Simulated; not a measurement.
# How many bands does the GW gap of Zr2CO2 (MXene monolayer) need?, part 2 of 2

Aim: see how the G0W0 gap of Zr2CO2 (MXene monolayer) on PBE moves with empty bands and screening cutoff, and what each rung costs.

G0W0 on PBE, plane waves, PAW; PAW set soft_1. Known limits of the many-body steps: not at the basis limit; coarse mesh for a sheet; no spin-orbit coupling.

So far. Step 4 (454 empty bands, screening to 75 eV): Against the run with 9×9×1 mesh, 211 empty bands, screening to 45 eV, PAW set soft_1 files, the gap moves by +0.11 eV.

## (5) 834 empty bands, screening to 112.5 eV

input.yaml

```yaml
crystal:
  lattice:
    - [3.3074556946, 0.0, 0.0]
    - [-1.6537278473, 2.8643406534, 0.0]
    - [0.0, 0.0, 32.5]
  atoms:
    - { symbol: C, position: [0.0, 0.0, 0.5] }
    - { symbol: Zr, position: [0.3333333333, 0.6666666667, 0.5430209187] }
    - { symbol: Zr, position: [0.6666666667, 0.3333333333, 0.4569790813] }
    - { symbol: O, position: [0.6666666667, 0.3333333333, 0.5712810253] }
    - { symbol: O, position: [0.3333333333, 0.6666666667, 0.4287189747] }
  periodic: [true, true, false]
kpoints:
  mp_grid: { grid: [9, 9, 1] }
hamiltonian:
  xc: pbe
  pseudopotentials: { kind: paw, paw: { folder: soft_1 } }
scf:
  occupations: { method: fixed }
gw:
  n_empty_bands: 834
  ecut_chi: 112.5
  qp_bands: [v2, c2]
  qp_kpoints: band_edges
  screening: { model: contour_deformation }
```

Command:

```bash
> dft run input.yaml --threads 3 --pin off --max-ram 92160MiB --backend cuda --events-out ev --progress --plain --runs-dir out --devices 1 --max-vram 13GiB
```

Numbers of over 12 decimals in the logs are rounded to 6 here.

What it wrote:

```text
GPUs: using 1 of 1 available (devices: 1).
[...]
GPU FFT provider: cuFFT
GPU libraries: cuBLAS 13.8.2, cuFFT 12.4.0, cuSOLVER 12.3.4
Crystal: 5 atoms, lattice volume = 307.895 Å³
Basis set: ecut = 420 eV, 6121 PW (Γ)
Bands: 25, of which v1, the nominal top of the filled ones, is band 20 counted from 1 (19 counted from 0)
Symmetry: 12 space group operations
[...]
k-points: 12 of 81
[...]
1    22     -2.9916   -11.5488    -4.8277   -17.1329  0.7270    -2.2102    -2.2351  root
[...]
10    19     -7.4281   -19.3899     2.5861   -16.4129  0.6936    -7.8253    -7.8190  root
    10    20     -7.0999   -19.9026     2.6567   -16.8057  0.7059    -7.5476    -7.5400  root
    10    21     -3.3952   -11.4726    -4.5779   -16.7913  0.7302    -2.6314    -2.6544  root
    10    22     -2.2970   -10.7786    -5.3179   -16.8686  0.7156    -1.4968    -1.5250  root
[key lines of the parts left out:]
SCF converged after 10 iterations
Free energy (F): -9759.705775 eV
Fermi energy:    -5.326940 eV
```

It took 3 min on 1 × NVIDIA H100 80GB HBM3 (shared by 6 runs) with 3 threads of AMD EPYC 7R13 (Zen 3), shared host; peak memory 3.7 GiB.

This step gave:

- bands summed: 854
- plane waves in the screening matrix: 807
- G0W0 gap on the mesh: 1.931 eV
- k of the valence top: 0, 0, 0
- k of the conduction bottom: 0, 0.4444, 0
- starting gap on the mesh: 0.9867 eV
- least direct G0W0 gap on the computed points: 2.876 eV

Against the run with 9×9×1 mesh, 454 empty bands, screening to 75 eV, PAW set soft_1 files, the gap moves by +0.07 eV.

## (6) Changing the k mesh: 6×6×1 mesh, 211 empty bands, screening to 45 eV, PAW set soft_1 files

A second mesh at equal bands and cutoff isolates the sampling error. Bands and cutoff differ from the step before, so it is read against an earlier run that matches them.

input.yaml, as its differences from that of step 5:

```diff
@@ -13,3 +13,3 @@
 kpoints:
-  mp_grid: { grid: [9, 9, 1] }
+  mp_grid: { grid: [6, 6, 1] }
 hamiltonian:
@@ -20,4 +20,4 @@
 gw:
-  n_empty_bands: 834
-  ecut_chi: 112.5
+  n_empty_bands: 211
+  ecut_chi: 45.0
   qp_bands: [v2, c2]
```

What it wrote:

```text
GPUs: using 1 of 1 available (devices: 1).
[...]
GPU FFT provider: cuFFT
GPU libraries: cuBLAS 13.8.2, cuFFT 12.4.0, cuSOLVER 12.3.4
Crystal: 5 atoms, lattice volume = 307.895 Å³
Basis set: ecut = 420 eV, 6121 PW (Γ)
Bands: 25, of which v1, the nominal top of the filled ones, is band 20 counted from 1 (19 counted from 0)
Symmetry: 12 space group operations
[...]
k-points: 7 of 36
[...]
1    22     -2.6429   -11.4782    -4.7644   -17.3509  0.7218    -1.4653    -1.5347  root
[...]
6    19     -7.5495   -20.6304     3.3880   -17.1896  0.6979    -7.6024    -7.6023  root
     6    20     -7.5495   -20.6304     3.3880   -17.1896  0.6979    -7.6024    -7.6023  root
     6    21     -3.1980   -11.3571    -4.6161   -17.0675  0.7316    -2.0397    -2.1037  root
     6    22     -2.2873   -10.3157    -5.1105   -16.4969  0.7207    -1.1512    -1.2165  root
[key lines of the parts left out:]
SCF converged after 10 iterations
Free energy (F): -9759.694385 eV
Fermi energy:    -5.314314 eV
```

Elapsed: 21 s, on 1 × NVIDIA H100 80GB HBM3 (shared by 6 runs) with 3 threads; peak memory 1.3 GiB.

Numbers from this step:

| Property | Result |
| --- | --- |
| bands summed | 231 |
| plane waves in the screening matrix | 197 |
| G0W0 gap on the mesh | 1.657 eV |
| k of the valence top | 0, 0, 0 |
| k of the conduction bottom | 0, -0.5, 0 |
| starting gap on the mesh | 0.9579 eV |
| least direct G0W0 gap on the computed points | 2.696 eV |

Against the run with 9×9×1 mesh, 211 empty bands, screening to 45 eV, PAW set soft_1 files, the gap moves by −0.09 eV, while the start moved by −0.03 eV. A band edge is found at another k point on this mesh.

## (7) Changing the k mesh: 3×3×1 mesh, 211 empty bands, screening to 45 eV, PAW set soft_1 files

input.yaml, as its differences from that of step 6:

```diff
@@ -13,3 +13,3 @@
 kpoints:
-  mp_grid: { grid: [6, 6, 1] }
+  mp_grid: { grid: [3, 3, 1] }
 hamiltonian:
```

What it wrote:

```text
GPUs: using 1 of 1 available (devices: 1).
[...]
GPU FFT provider: cuFFT
GPU libraries: cuBLAS 13.8.2, cuFFT 12.4.0, cuSOLVER 12.3.4
Crystal: 5 atoms, lattice volume = 307.895 Å³
Basis set: ecut = 420 eV, 6121 PW (Γ)
Bands: 25, of which v1, the nominal top of the filled ones, is band 20 counted from 1 (19 counted from 0)
Symmetry: 12 space group operations
[...]
k-points: 3 of 9
[...]
1    21     -4.1478   -11.9333    -3.8845   -16.5435  0.7146    -3.3973    -3.4221  root
     1    22     -2.0219   -10.8003    -5.2890   -17.0842  0.6761    -1.0781    -1.0269  root
     2    19     -7.4861   -20.3790     3.4417   -17.0660  0.6926    -7.3600    -7.3575  root
     2    20     -7.4861   -20.3790     3.4417   -17.0660  0.6926    -7.3600    -7.3575  root
     2    21     -3.1565   -11.3709    -4.7960   -17.0595  0.7090    -2.2216    -2.2639  root
     2    22     -2.2491   -10.2904    -5.2894   -16.4899  0.7044    -1.2914    -1.3391  root
[key lines of the parts left out:]
SCF converged after 10 iterations
Free energy (F): -9759.531442 eV
Fermi energy:    -5.210327 eV
```

The job ended after 5.8 s (1 × NVIDIA H100 80GB HBM3 (shared by 6 runs) with 3 threads; peak memory 1.2 GiB; 7.1 s of CPU time).

Numbers from this step:

```
bands summed                                 : 231
plane waves in the screening matrix          : 197
G0W0 gap on the mesh                         : 1.436 eV
k of the valence top                         : 0, 0, 0
k of the conduction bottom                   : 0, 0.3333, 0
starting gap on the mesh                     : 1.063 eV
least direct G0W0 gap on the computed points : 2.340 eV
```

Against the run with 6×6×1 mesh, 211 empty bands, screening to 45 eV, PAW set soft_1 files, the gap moves by −0.22 eV, while the start moved by +0.10 eV. A band edge is found at another k point on this mesh.

## (8) Changing the k mesh: 12×12×1 mesh, 211 empty bands, screening to 45 eV, PAW set soft_1 files

input.yaml, as its differences from that of step 7:

```diff
@@ -13,3 +13,3 @@
 kpoints:
-  mp_grid: { grid: [3, 3, 1] }
+  mp_grid: { grid: [12, 12, 1] }
 hamiltonian:
```

What it wrote:

```text
GPUs: using 1 of 1 available (devices: 1).
[...]
GPU FFT provider: cuFFT
GPU libraries: cuBLAS 13.8.2, cuFFT 12.4.0, cuSOLVER 12.3.4
Crystal: 5 atoms, lattice volume = 307.895 Å³
Basis set: ecut = 420 eV, 6121 PW (Γ)
Bands: 25, of which v1, the nominal top of the filled ones, is band 20 counted from 1 (19 counted from 0)
Symmetry: 12 space group operations
[...]
k-points: 19 of 144
[...]
1    22     -3.1758   -11.4747    -4.3846   -16.9852  0.7407    -1.9925    -2.0499  root
[...]
17    19     -7.5037   -19.8389     3.1005   -16.6767  0.7023    -7.5654    -7.5653  root
    17    20     -7.2245   -19.8428     3.0397   -16.7243  0.7135    -7.3036    -7.3034  root
    17    21     -3.3110   -11.3932    -4.3667   -16.8686  0.7390    -2.1451    -2.2023  root
    17    22     -2.3290   -10.6726    -4.9549   -16.7522  0.7257    -1.1395    -1.2042  root
[key lines of the parts left out:]
SCF converged after 10 iterations
Free energy (F): -9759.706519 eV
Fermi energy:    -5.328287 eV
```

Wall time 2.4 min (1 × NVIDIA H100 80GB HBM3 (shared by 6 runs) with 3 threads); peak memory 1.7 GiB.

This step gave:

```
bands summed                                 : 231
plane waves in the screening matrix          : 197
G0W0 gap on the mesh                         : 1.740 eV
k of the valence top                         : 0, 0, 0
k of the conduction bottom                   : 0, -0.5, 0
starting gap on the mesh                     : 0.9666 eV
least direct G0W0 gap on the computed points : 2.771 eV
```

Against the run with 3×3×1 mesh, 211 empty bands, screening to 45 eV, PAW set soft_1 files, the gap moves by +0.30 eV, while the start moved by −0.10 eV. A band edge is found at another k point on this mesh.

## (9) Side by side

Times are wall times on 1 × NVIDIA H100 80GB HBM3 (shared by 6 runs) with 3 threads of AMD EPYC 7R13 (Zen 3), shared host, good to a factor of about two.

```csv
mesh,files,frequency,bands summed,cutoff (eV),start (eV),G0W0 (eV),time,host memory (GiB)
9×9×1,PAW set soft_1,contour deformation,94,22.5,0.987,1.720,28 s,1.2
9×9×1,PAW set soft_1,contour deformation,231,45,0.987,1.751,46 s,1.5
9×9×1,PAW set soft_1,contour deformation,474,75,0.987,1.859,81 s,2.3
9×9×1,PAW set soft_1,contour deformation,854,112.5,0.987,1.931,3 min,3.7
6×6×1,PAW set soft_1,contour deformation,231,45,0.958,1.657,21 s,1.3
3×3×1,PAW set soft_1,contour deformation,231,45,1.063,1.436,5.8 s,1.2
12×12×1,PAW set soft_1,contour deformation,231,45,0.967,1.740,2.4 min,1.7
```

The parts of the quasiparticle energy at the two band edges (eV; QP = start + Σx + Σc − Vxc):

```csv
run,edge,start,Σx,Σc,Vxc,Z,QP
94 bands,valence top,-5.33,-18.53,2.16,-16.80,0.75,-4.89
94 bands,conduction bottom,-4.34,-12.40,-3.03,-16.60,0.76,-3.17
231 bands,valence top,-5.33,-18.53,1.91,-16.80,0.74,-5.15
231 bands,conduction bottom,-4.34,-12.40,-3.25,-16.60,0.75,-3.40
474 bands,valence top,-5.33,-18.53,1.63,-16.80,0.73,-5.42
474 bands,conduction bottom,-4.34,-12.40,-3.42,-16.60,0.74,-3.56
854 bands,valence top,-5.33,-18.53,1.43,-16.80,0.73,-5.62
854 bands,conduction bottom,-4.34,-12.40,-3.55,-16.60,0.74,-3.69
```

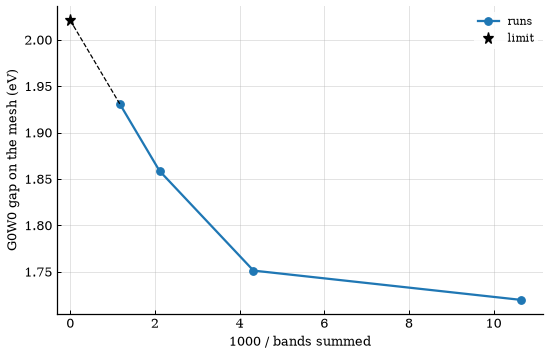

The gap against one over the number of bands; the dashed line carries the two highest rungs to the limit.

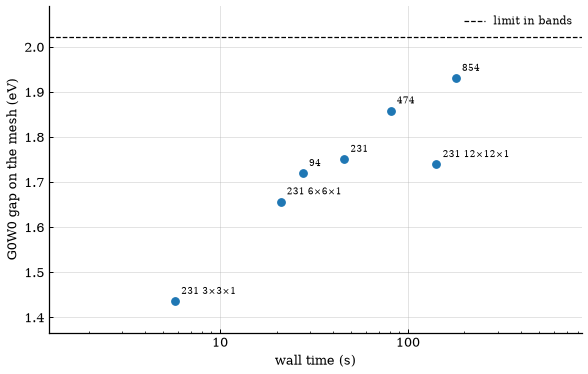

Result against wall time.

## (10) Summary of results

| Item | Value |
| --- | --- |
| 94 bands, 22.5 eV | 1.720 eV |
| 231 bands, 45 eV | 1.751 eV |
| 474 bands, 75 eV | 1.859 eV |
| 854 bands, 112.5 eV | 1.931 eV |
| estimated limit in bands and cutoff | 2.02 eV |
| mesh and start | 9×9×1, PBE |

**Reading.** A line in one over the bands through the two highest rungs gives 2.02 eV, +0.09 eV from the top rung; the pair below gives 1.96 eV, so the estimate is still climbing. The rungs stand 0.30 eV (94 bands), 0.27 eV (231 bands), 0.16 eV (474 bands) and 0.09 eV (854 bands) from it. From 94 to 854 bands the gap moves by +0.21 eV while the time grows 6.5-fold. Σc changes by −0.73 eV at the valence top and −0.52 eV at the conduction bottom, so the levels themselves move more than the gap between them. On the 6×6×1 mesh in place of 9×9×1 the gap differs by −0.09 eV, of which −0.03 eV is already in the start. On the 3×3×1 mesh in place of 9×9×1 the gap differs by −0.32 eV, of which +0.08 eV is already in the start. On the 12×12×1 mesh in place of 9×9×1 the gap differs by −0.01 eV, of which −0.02 eV is already in the start. The cheapest rung within 0.1 eV of this estimate is that with 854 bands (3 min). The mesh in the plane is coarse for a sheet; gap and any exciton binding can still move on denser ones. The many-body steps are scalar-relativistic: spin-orbit coupling is not in them.

[Paths, hosts, dates, memory and timing lines, banners, echoed tables and standing remarks are left out of the program output.]

[Logs are printed without paths, hosts, clocks, repeated set-up lines and the standing remarks that a program may print on its own settings, such as how far it seeks lower states.]

[Runs of the session that timed out or met a known fault of the program may be left out.]

[Cells called generated may have been cut or substituted from an entry of the Crystallography Open Database or the Materials Project.]

[Hosts, paths, dates, database ids (printed as entryN), source tags and the programs' standing remarks are cut or masked in the printed files.]
